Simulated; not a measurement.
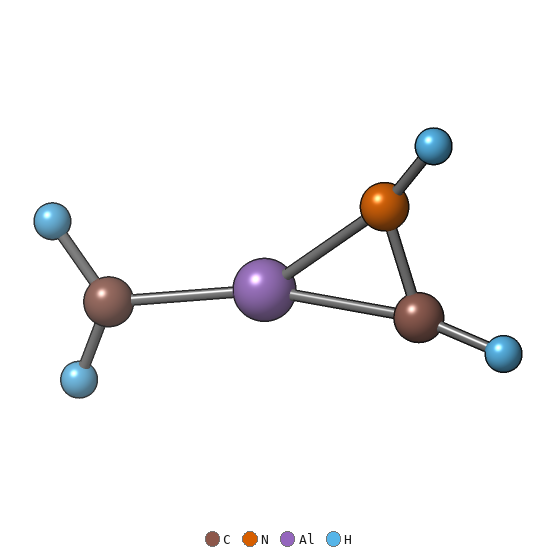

Rendered structure (ball-and-stick style). Every bond is drawn as one stick, whatever its order.

Computed geometry: PBE0-D4/def2-TZVP optimisation. No frequency run is at hand to confirm it as a minimum.

**Give the formula.**

C2H4AlN, 8 atoms: 2 carbon, 4 hydrogen, 1 aluminium and 1 nitrogen.

**Count the bonded pairs by element.**

3 C–H, 2 C–Al, 1 C–N, 1 Al–N, 1 N–H. Sticks follow a distance rule.

Timing: a run of the PBE0-D4/def2-TZVP calculation behind this (8 atoms in its input) took 45 s of wall time on 2 threads of Intel Xeon Platinum 8259CL. The host was shared with other jobs. The program was a development build.
